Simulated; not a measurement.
## Simulated STM of Pt(111)-(2x2)-Br, fcc site

Wanted: filled- and empty-state images of Pt(111)-(2x2)-Br, fcc site.

Main program and level: unnamed code; plane-wave DFT, PBE, built-in PAW, in the first sound run; inputs show where later runs differ.

### Step 1. Set-up

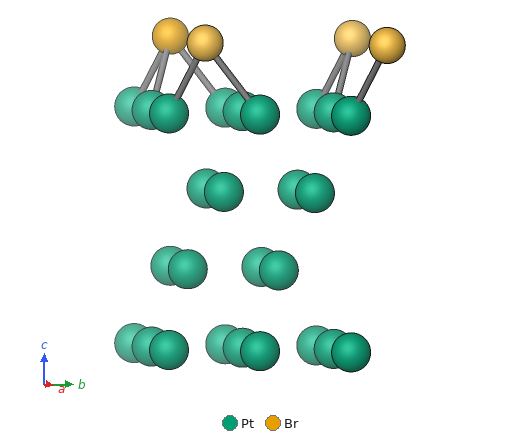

The cell as given, from the side, with the c axis up (platinum teal, bromine orange). Some periodic images of atoms are drawn too.

The cell holds 17 atoms: 16 Pt and 1 Br. Cell: a = 5.544 Å, b = 5.544 Å, c = 25.852 Å, α = 90.0°, β = 90.0°, γ = 60.0°. Vacuum lies along c.

### Step 2. Relaxing the slab

The structure is relaxed first, because levels and dipoles at a surface follow the positions of the outer atoms.

File input.yaml:

```yaml
crystal:
  lattice:
    - [5.5437171645, 0.0, 0.0]
    - [2.7718585823, 4.8009998959, 0.0]
    - [0.0, 0.0, 25.8523260865]
  atoms:
    - { symbol: Pt, position: [0.0, 0.0, 0.3287905302] }
    - { symbol: Pt, position: [0.0, 0.5, 0.3287905302] }
    - { symbol: Pt, position: [0.5, 0.0, 0.3287905302] }
    - { symbol: Pt, position: [0.5, 0.5, 0.3287905302] }
    - { symbol: Pt, position: [0.16666667, 0.16666667, 0.4163344149] }
    - { symbol: Pt, position: [0.16666667, 0.66666667, 0.4163344149] }
    - { symbol: Pt, position: [0.66666667, 0.16666667, 0.4163344149] }
    - { symbol: Pt, position: [0.66666667, 0.66666667, 0.4163344149] }
    - { symbol: Pt, position: [0.33333333, 0.33333333, 0.5038782996] }
    - { symbol: Pt, position: [0.33333333, 0.83333333, 0.5038782996] }
    - { symbol: Pt, position: [0.83333333, 0.33333333, 0.5038782996] }
    - { symbol: Pt, position: [0.83333333, 0.83333333, 0.5038782996] }
    - { symbol: Pt, position: [0.0, 0.0, 0.5914221844] }
    - { symbol: Pt, position: [0.0, 0.5, 0.5914221844] }
    - { symbol: Pt, position: [0.5, 0.0, 0.5914221844] }
    - { symbol: Pt, position: [0.5, 0.5, 0.5914221844] }
    - { symbol: Br, position: [0.1666666667, 0.1666666667, 0.6712094698] }
kpoints:
  mp_grid: { grid: [6, 6, 1] }
hamiltonian:
  xc: pbe
scf:
  occupations: { method: fermi_dirac, width: 0.1 }
  convergence: { dr2_threshold: 1.0e-08 }
efield:
  axis: 3
  dipole_correction: true
  ramp_position: 0.97
  ramp_width: 0.06
relax:
  f_tol: 0.015
  max_steps: 90
  constraints: [{ sites: [0, 1, 2, 3, 4, 5, 6, 7] }]
output:
  write_potential: true
  write_density: true
  volumetric_format: npy
```

On the command line:

```bash
> dft run input.yaml --threads 4 --pin off --max-ram 12288MiB --backend cpu --events-out ev --progress --plain --runs-dir out
```

Numbers of over 12 decimals in the logs are rounded to 6 here.

Log:

```text
Engine: dft, x86_64-unknown-linux-gnu
Pseudopotentials: kind: paw
Pseudopotential: Pt, paw, valence charge 18, recommended cutoff 420 eV (normal), Pt.paw
Pseudopotential: Br, paw, valence charge 7, recommended cutoff 420 eV (normal), Br.paw
Functional definition: PBE
  parameter kappa = 0.804
  parameter beta = 0.066725
  exchange = pbe_x(kappa = kappa, mu = beta*pi^2/3)
  correlation = pbe_c(beta = beta)
Crystal: 17 atoms, lattice volume = 688.070 Å³
Basis set: ecut = 420 eV, 13479 PW (Γ), exchange–correlation on 80×80×360 points (8 copies of the dense FFT grid, shifted against one another)
Bands: 177, of which v1, the nominal top of the filled ones, is band 148 counted from 1 (147 counted from 0)
Symmetry: 6 space group operations
Space group: P3m1 (ITA 156), of the structure as read, at distance tolerance 8.8e-5 Å
k-points: 7 of 36 (time reversal used)
Non-local potential: Pt, projectors of the file, l = 0: 3, l = 1: 2, l = 2: 2, l = 3: 1
Non-local potential: Br, projectors of the file, l = 0: 2, l = 1: 2, l = 2: 2
PAW form: soft (Blöchl's): semilocal exchange-correlation on the pseudo side does not see the compensation charge
PAW one-centre angular grid: Pt, 590 points (default); XC on 64 Gauss nodes
PAW one-centre angular grid: Br, 110 points (default); XC on 64 Gauss nodes
Initial density: superposition of atomic densities (neutral atoms: chi_scale 0, normalization atom), corrected by the library's trained network
Initial wavefunctions: pseudopotential atomic-orbital guess
Functional: x = pbe(κ = 0.804, μ = 0.219515), c = pbe(β = 0.066725)
SCF iter   1: F=—  HF=-203148.056197 eV  |F-HF|=—  |Δ(HF+E_count)|=         —  Δρ=9.26e-3  dr2=1.02e1  ethr=1.77e-3  p=0.056 e·Å  D=1.48e-2 V/Å  ΔV_dip=-0.38 eV  dr2_dipole=4.12e0  V_vac-E_F(+/−)=4.77/5.15 eV  ⟨swp⟩=7.0  Hψ=5206  notcnv=0  defer=59
efield: sawtooth ramp at fractional position 0.9700 (set: `efield.ramp_position`, or a place that a band, a saddle search or an elastic batch's reference lends), width 0.0600; the density the first Hamiltonian is built on has a dipole p = 0.056 e·Å; the dipole correction subtracts the counter field D = 1.48e-2 V/Å, which shifts the + side's vacuum level by -0.38 eV against the − side's; the planar-averaged density in the ramp window peaks in size at 1.0e-5 e/Å³
preconditioner: auto → LDOS  [metal: Δε(μ)=0.034 eV  Ē_g=7.455 eV  σ=0.100 eV  W_gap=0.08  n_scr=150 (ndim 8)  ℏωp=18.3 eV  f_vac=0.572  D(μ)=27.84/eV (n_scr^D=244)  β→1.0]
SCF iter   2: F=—  HF=-203147.970709 eV  |F-HF|=—  |Δ(HF+E_count)|=   8.55e-2  Δρ=3.31e-3  dr2=2.50e-1  ethr=1.77e-3  p=0.115 e·Å  D=3.02e-2 V/Å  ΔV_dip=-0.78 eV  dr2_dipole=6.05e-2  V_vac-E_F(+/−)=4.90/5.68 eV  ⟨swp⟩=2.0  Hψ=1437  notcnv=0  defer=88
SCF iter   3: F=—  HF=-203147.969067 eV  |F-HF|=—  |Δ(HF+E_count)|=   1.64e-3  Δρ=2.16e-3  dr2=9.93e-2  ethr=8.48e-5  p=0.106 e·Å  D=2.80e-2 V/Å  ΔV_dip=-0.72 eV  dr2_dipole=1.07e-2  V_vac-E_F(+/−)=4.89/5.61 eV  ⟨swp⟩=3.3  Hψ=2353  notcnv=0  defer=89
SCF iter   4: F=—  HF=-203147.953907 eV  |F-HF|=—  |Δ(HF+E_count)|=   1.52e-2  Δρ=5.30e-4  dr2=6.13e-3  ethr=3.37e-5  p=0.114 e·Å  D=3.00e-2 V/Å  ΔV_dip=-0.78 eV  dr2_dipole=8.01e-6  V_vac-E_F(+/−)=4.91/5.69 eV  ⟨swp⟩=2.1  Hψ=1756  notcnv=0  defer=89
SCF iter   5: F=—  HF=-203147.952931 eV  |F-HF|=—  |Δ(HF+E_count)|=   9.75e-4  Δρ=2.41e-4  dr2=1.29e-3  ethr=2.08e-6  p=0.113 e·Å  D=2.97e-2 V/Å  ΔV_dip=-0.77 eV  dr2_dipole=3.21e-5  V_vac-E_F(+/−)=4.92/5.68 eV  ⟨swp⟩=2.9  Hψ=1961  notcnv=0  defer=89
SCF iter   6: F=—  HF=-203147.952946 eV  |F-HF|=—  |Δ(HF+E_count)|=   1.42e-5  Δρ=1.12e-4  dr2=4.32e-4  ethr=4.36e-7  p=0.112 e·Å  D=2.95e-2 V/Å  ΔV_dip=-0.76 eV  dr2_dipole=1.95e-7  V_vac-E_F(+/−)=4.92/5.68 eV  ⟨swp⟩=1.7  Hψ=1511  notcnv=0  defer=89
SCF iter   7: F=—  HF=-203147.952892 eV  |F-HF|=—  |Δ(HF+E_count)|=   5.40e-5  Δρ=5.99e-5  dr2=6.60e-5  ethr=1.46e-7  p=0.112 e·Å  D=2.94e-2 V/Å  ΔV_dip=-0.76 eV  dr2_dipole=1.01e-6  V_vac-E_F(+/−)=4.92/5.68 eV  ⟨swp⟩=1.7  Hψ=1317  notcnv=0  defer=89
SCF iter   8: F=—  HF=-203147.952904 eV  |F-HF|=—  |Δ(HF+E_count)|=   1.29e-5  Δρ=1.86e-5  dr2=9.72e-6  ethr=2.24e-8  p=0.112 e·Å  D=2.93e-2 V/Å  ΔV_dip=-0.76 eV  dr2_dipole=1.17e-6  V_vac-E_F(+/−)=4.93/5.69 eV  ⟨swp⟩=2.0  Hψ=1634  notcnv=0  defer=89
SCF iter   9: F=—  HF=-203147.953290 eV  |F-HF|=—  |Δ(HF+E_count)|=   3.86e-4  Δρ=9.43e-6  dr2=2.41e-6  ethr=3.30e-9  p=0.111 e·Å  D=2.93e-2 V/Å  ΔV_dip=-0.76 eV  dr2_dipole=9.29e-8  V_vac-E_F(+/−)=4.93/5.69 eV  ⟨swp⟩=1.9  Hψ=1496  notcnv=0  defer=88
SCF iter  10: F=—  HF=-203147.953291 eV  |F-HF|=—  |Δ(HF+E_count)|=   4.10e-7  Δρ=3.55e-6  dr2=2.77e-7  ethr=8.17e-10  p=0.111 e·Å  D=2.93e-2 V/Å  ΔV_dip=-0.76 eV  dr2_dipole=6.33e-9  V_vac-E_F(+/−)=4.93/5.69 eV  ⟨swp⟩=2.0  Hψ=1503  notcnv=0  defer=88
SCF iter  11: F=—  HF=-203147.953291 eV  |F-HF|=—  |Δ(HF+E_count)|=   1.43e-7  Δρ=1.35e-6  dr2=3.14e-8  ethr=9.39e-11  p=0.111 e·Å  D=2.93e-2 V/Å  ΔV_dip=-0.76 eV  dr2_dipole=9.89e-11  V_vac-E_F(+/−)=4.93/5.69 eV  ⟨swp⟩=2.1  Hψ=1839  notcnv=0  defer=88
SCF iter  12: F=-203147.953291 eV  HF=-203147.953291 eV  |F-HF|=8.76e-9  |Δ(HF+E_count)|=   3.57e-8  Δρ=6.05e-7  dr2=6.15e-9  ethr=3.39e-12  p=0.111 e·Å  D=2.93e-2 V/Å  ΔV_dip=-0.76 eV  dr2_dipole=1.47e-10  V_vac-E_F(+/−)=4.93/5.68 eV  ⟨swp⟩=10.0  Hψ=8689  notcnv=0
SCF 1 converged in 12 iterations: F = -203147.953291 eV  dr2 = 6.15e-9
  greatest PAW one-centre occupation: 1.000 electrons in one spin orbital (limit 2), on the Pt atom at site 11 (counted from 0), in its partial waves of l = 0
relax step   1: F+E_penalty+E_count = -203147.95329104 eV  Δ(F+E_penalty+E_count) = +0.000e0 eV  max|allowed force component| = 8.044e-1 eV/Å  Δτ_max = 0.0000 Å  (12 SCF iters, accepted)
Initial density: handed on by an earlier stage of this run
Initial wavefunctions: those handed on with the density
iter 1 solved again at ethr=3.36e-4 eV; its pass at ethr=3.10e-3 eV (dr2=9.92e-1 eV) is discarded
SCF iter   1: F=—  HF=-203148.162411 eV  |F-HF|=—  |Δ(HF+E_count)|=         —  Δρ=1.04e-2  dr2=1.08e0  ethr=3.36e-4  p=0.111 e·Å  D=2.93e-2 V/Å  ΔV_dip=-0.76 eV  dr2_dipole=3.82e-1  V_vac-E_F(+/−)=4.96/5.72 eV  ⟨swp⟩=1.9  Hψ=4717  notcnv=0  defer=87
[...]
efield: sawtooth ramp at fractional position 0.9700 (set: `efield.ramp_position`, or a place that a band, a saddle search or an elastic batch's reference lends), width 0.0600; the density the first Hamiltonian is built on has a dipole p = 0.099 e·Å; the dipole correction subtracts the counter field D = 2.61e-2 V/Å, which shifts the + side's vacuum level by -0.67 eV against the − side's; the planar-averaged density in the ramp window peaks in size at 1.8e-6 e/Å³
preconditioner: auto → LDOS  [metal: Δε(μ)=0.040 eV  Ē_g=7.414 eV  σ=0.100 eV  W_gap=0.10  n_scr=150 (ndim 8)  ℏωp=18.3 eV  f_vac=0.567  D(μ)=28.88/eV (n_scr^D=256)  β→1.0]
SCF iter   2: F=—  HF=-203148.137407 eV  |F-HF|=—  |Δ(HF+E_count)|=   1.44e-4  Δρ=1.51e-4  dr2=4.93e-4  ethr=1.10e-6  p=0.099 e·Å  D=2.60e-2 V/Å  ΔV_dip=-0.67 eV  dr2_dipole=8.85e-5  V_vac-E_F(+/−)=5.03/5.70 eV  ⟨swp⟩=2.1  Hψ=1983  notcnv=0  defer=91
SCF iter   3: F=—  HF=-203148.137425 eV  |F-HF|=—  |Δ(HF+E_count)|=   1.78e-5  Δρ=1.37e-4  dr2=2.79e-4  ethr=1.67e-7  p=0.099 e·Å  D=2.59e-2 V/Å  ΔV_dip=-0.67 eV  dr2_dipole=2.34e-7  V_vac-E_F(+/−)=5.03/5.70 eV  ⟨swp⟩=3.0  Hψ=2213  notcnv=0  defer=91
SCF iter   4: F=—  HF=-203148.137359 eV  |F-HF|=—  |Δ(HF+E_count)|=   6.56e-5  Δρ=3.29e-5  dr2=2.12e-5  ethr=9.45e-8  p=0.099 e·Å  D=2.60e-2 V/Å  ΔV_dip=-0.67 eV  dr2_dipole=1.06e-6  V_vac-E_F(+/−)=5.03/5.70 eV  ⟨swp⟩=3.0  Hψ=2254  notcnv=0  defer=91
SCF iter   5: F=—  HF=-203148.137667 eV  |F-HF|=—  |Δ(HF+E_count)|=   3.09e-4  Δρ=1.49e-5  dr2=3.88e-6  ethr=7.19e-9  p=0.099 e·Å  D=2.60e-2 V/Å  ΔV_dip=-0.67 eV  dr2_dipole=8.16e-8  V_vac-E_F(+/−)=5.03/5.70 eV  ⟨swp⟩=3.0  Hψ=2093  notcnv=0  defer=91
SCF iter   6: F=—  HF=-203148.137669 eV  |F-HF|=—  |Δ(HF+E_count)|=   1.35e-6  Δρ=6.19e-6  dr2=6.85e-7  ethr=1.32e-9  p=0.099 e·Å  D=2.60e-2 V/Å  ΔV_dip=-0.67 eV  dr2_dipole=2.20e-8  V_vac-E_F(+/−)=5.03/5.70 eV  ⟨swp⟩=2.1  Hψ=1707  notcnv=0  defer=91
SCF iter   7: F=—  HF=-203148.137669 eV  |F-HF|=—  |Δ(HF+E_count)|=   1.79e-7  Δρ=3.11e-6  dr2=2.25e-7  ethr=2.32e-10  p=0.099 e·Å  D=2.60e-2 V/Å  ΔV_dip=-0.67 eV  dr2_dipole=7.19e-9  V_vac-E_F(+/−)=5.03/5.70 eV  ⟨swp⟩=2.0  Hψ=1612  notcnv=0  defer=91
SCF iter   8: F=—  HF=-203148.137669 eV  |F-HF|=—  |Δ(HF+E_count)|=   4.78e-8  Δρ=1.33e-6  dr2=2.37e-8  ethr=7.64e-11  p=0.099 e·Å  D=2.60e-2 V/Å  ΔV_dip=-0.67 eV  dr2_dipole=1.92e-10  V_vac-E_F(+/−)=5.03/5.70 eV  ⟨swp⟩=2.0  Hψ=1675  notcnv=0  defer=91
SCF iter   9: F=-203148.137669 eV  HF=-203148.137669 eV  |F-HF|=1.53e-8  |Δ(HF+E_count)|=   9.90e-9  Δρ=6.86e-7  dr2=6.25e-9  ethr=3.39e-12  p=0.099 e·Å  D=2.60e-2 V/Å  ΔV_dip=-0.67 eV  dr2_dipole=1.06e-10  V_vac-E_F(+/−)=5.03/5.70 eV  ⟨swp⟩=9.1  Hψ=8129  notcnv=0
SCF 4 converged in 9 iterations: F = -203148.137669 eV  dr2 = 6.25e-9
relax step   4: F+E_penalty+E_count = -203148.13766910 eV  Δ(F+E_penalty+E_count) = -6.573e-4 eV  max|allowed force component| = 6.083e-3 eV/Å  Δτ_max = 0.0114 Å  (9 SCF iters, accepted)
NSCF: frozen V_eff on 7 k-points
the band table was solved once a step of the walk had ended and its energy, with any forces and stress, was formed, with the checks that follow a solve (5961 applications of the Hamiltonian). They found nothing against the state; the energy, forces and stress were not computed again (output.eigenvalues in the input reference)
WARN: The output density's exchange-correlation potential varies sharply where the density is thin. Do not read a vacuum level from v_tot or v_xc, or from such a field of the output density. On a cell that repeats whose density bears no net charge and no dipole along the vacuum's axis use v_es (v_loc + v_h of the components); under efield.dipole_correction with no amplitude use v_es + v_field, which holds any externa [...]
SCF converged after 9 iterations
Free energy (F): -203148.137669 eV
Harris-Foulkes:  -203148.137669 eV  (|F-HF|=1.53e-8)
Internal energy: -203147.214980 eV  (E = F + TS)
E sigma→0 (E₀):  -203147.676325 eV
Entropy (-TS):   -0.922689 eV (-54.276 meV/atom)
Fermi energy:    5.090625 eV
Dipole field:    D = 0.025973 V/Å  (p = 0.098764 e·Å, saw-weighted, corrected)
Work function:   Φ+ = 5.0282 eV   Φ− = 5.6996 eV
Levels:          The Fermi level and band energies are counted from a zero that moves with the ramp; work functions are not
--- Per-component energies (eV) ---
  E_band       = -7251.357280
  E_kinetic    = 10323.416960
  E_local      = -542263.514880  (includes V_loc(G=0)·N_el)
  E_nonlocal   = 3271.096588
  E_hartree    = 265487.874520
  E_xc         = -4443.694312
  E_vxc        = -4936.186445  (∫ρ·V_xc dr)
  E_paw        = -153511.450034  (= ΣΔE_a)
  E_vpaw       = -4628.446867  (= ΣTr[D̂ρ^β])
  E_aug_tail   = 0.003197  (compensation charges beyond the density's cutoff)
  E_efield     = 0.001283  (sawtooth field / dipole correction)
  E_vefield    = 6.544806  (∫n·V_field dr)
  E_ewald      = 217989.051697
  E_smearing   = -0.922689  (= −TS)
  E_closure    = 0.000000  (closes the sum)
  Σ components = -203148.137669   (vs F -203148.137669, Δ=0.00e0)
--- Forces (eV/Å), atoms counted from 1 ---
  atom   1  Pt     0.00864572     0.00499161    -0.45324496
  atom   2  Pt    -0.00000000    -0.00998322    -0.45324496
  atom   3  Pt    -0.00864572     0.00499161    -0.45324496
  atom   4  Pt    -0.00000000     0.00000000    -0.70581642
  atom   5  Pt     0.00000000     0.00000000     0.45001828
  atom   6  Pt    -0.08985096     0.05187548     0.53977668
  atom   7  Pt    -0.00000000    -0.10375095     0.53977668
  atom   8  Pt     0.08985096     0.05187548     0.53977668
  atom   9  Pt     0.00108428     0.00062601     0.00081260
  atom  10  Pt    -0.00000000    -0.00125201     0.00081260
  atom  11  Pt    -0.00108428     0.00062601     0.00081260
  atom  12  Pt     0.00000000     0.00000000    -0.00425680
  atom  13  Pt    -0.00289626    -0.00167215    -0.00212792
  atom  14  Pt     0.00000000     0.00334431    -0.00212792
  atom  15  Pt     0.00289626    -0.00167215    -0.00212792
  atom  16  Pt     0.00000000     0.00000000     0.00608289
  atom  17  Br     0.00000000    -0.00000000    -0.00168422
  max |Σ_I F_I| component: 7.07e-6 eV/Å
--- Band table (eV; the first three rows and the last of 7) ---
  k-point 0: bands = [... 144 lower, 5.3820, 5.4118, 5.5606, 5.5911, 5.5911, 5.6873, 5.7005, 5.7005, ... 25 higher]
  k-point 1: bands = [... 144 lower, 5.1002, 5.1602, 5.2006, 5.2132, 5.2986, 5.4105, 5.4113, 5.4361, ... 25 higher]
  k-point 2: bands = [... 144 lower, 4.7951, 4.9174, 5.0400, 5.0562, 5.1162, 5.1655, 5.3349, 5.4006, ... 25 higher]
  k-point 6: bands = [... 144 lower, 4.6595, 4.6865, 4.6951, 4.7479, 4.7761, 4.7797, 4.8294, 4.9029, ... 25 higher]
--- Relaxed structure (4 steps of the walk, 4 accepted, 0 SCFs on fresh bases) ---
  F+E_penalty+E_count = -203148.13766910 eV   max|allowed force component| = 6.083e-3 eV/Å
  atoms:
    - { symbol: Pt, position: [-1.7959490104491815e-17, -1.7959490104491818e-17, 0.328791] }
    - { symbol: Pt, position: [0.0, 0.500000, 0.328791] }
    - { symbol: Pt, position: [0.500000, -1.7959490104087922e-17, 0.328791] }
    - { symbol: Pt, position: [0.500000, 0.500000, 0.328791] }
    - { symbol: Pt, position: [0.166667, 0.166667, 0.416334] }
    - { symbol: Pt, position: [0.166667, 0.666667, 0.416334] }
    - { symbol: Pt, position: [0.666667, 0.166667, 0.416334] }
    - { symbol: Pt, position: [0.666667, 0.666667, 0.416334] }
    - { symbol: Pt, position: [0.332791, 0.332791, 0.504791] }
    - { symbol: Pt, position: [0.332791, 0.834418, 0.504791] }
    - { symbol: Pt, position: [0.834418, 0.332791, 0.504791] }
    - { symbol: Pt, position: [0.833333, 0.833333, 0.509474] }
    - { symbol: Pt, position: [-0.00274247, -0.00274247, 0.597257] }
    - { symbol: Pt, position: [-0.00274247, 0.505485, 0.597257] }
    - { symbol: Pt, position: [0.505485, -0.00274247, 0.597257] }
    - { symbol: Pt, position: [0.500000, 0.500000, 0.593297] }
    - { symbol: Br, position: [0.166667, 0.166667, 0.678196] }
```

It took 72 s on 4 threads of Intel Xeon Platinum 8488C (Sapphire Rapids), shared host; peak memory 2.7 GiB; 4.7 min of CPU time.

This run has no spin polarisation although its electron count is odd.

Relaxation path:

```tsv
step	energy less that of the first step (eV)	largest force component (eV/Å)
1	0.0000	0.8044
2	-0.1451	0.6183
3	-0.1837	0.0488
4	-0.1844	0.0061
```

Forces are held to the 6 operations that the run works with; a distortion that breaks them can't arise in this run.

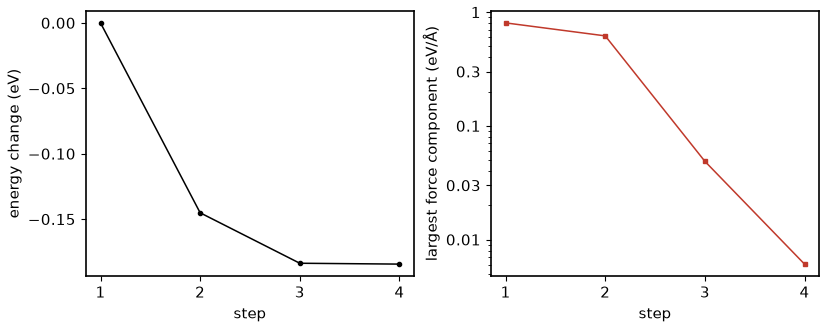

Energy and largest force along the relaxation.

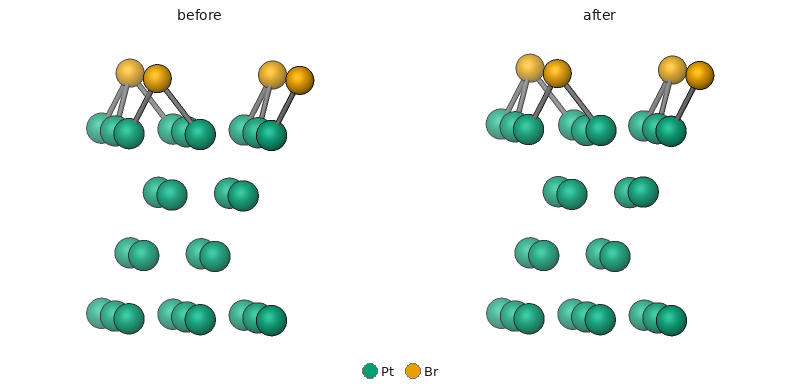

Before and after, at one scale.

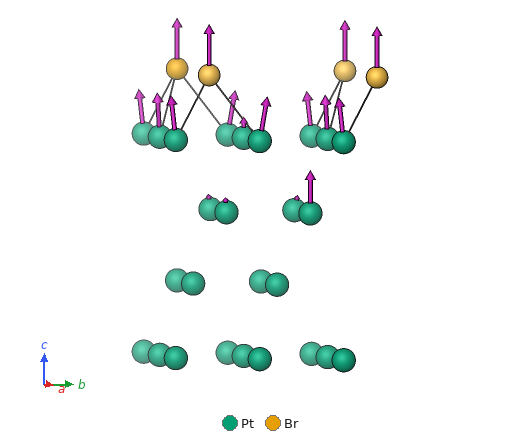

Displacements in the relaxation, exaggerated; the longest in the cell stands for 0.18 Å. Some periodic images of atoms are drawn too.

The atoms that moved most (Å):

```tsv
atom	dx	dy	dz	length
Br17	0.000	0.000	0.181	0.181
Pt13	-0.023	-0.013	0.151	0.153
Pt15	0.023	-0.013	0.151	0.153
Pt14	0.000	0.026	0.151	0.153
Pt12	0.000	0.000	0.145	0.145
Pt16	0.000	0.000	0.048	0.048
Pt10	0.000	0.005	0.024	0.024
Pt11	0.005	-0.003	0.024	0.024
```

Numbers from this step:

| Item | Value |
| --- | --- |
| energy at zero smearing | -203147.6763 eV |
| work function, upper face | 5.028 eV |
| work function, lower face | 5.700 eV |
| dipole along the normal | 0.09876 e·Å |
| step between the vacuum levels | -0.6715 eV |

The relaxation took 4 steps and lowered the energy by 0.18 eV; the largest force on the free atoms ends at 0.0061 eV/Å.

The work function of the upper face is 5.03 eV.

(Continued in part 2 of 3.)

[Logs are printed without paths, hosts, clocks, repeated set-up lines and the standing remarks that a program may print on its own settings, such as how far it seeks lower states.]

[Hosts, paths, dates, database ids (printed as entryN), source tags and the programs' standing remarks are cut or masked in the printed files.]
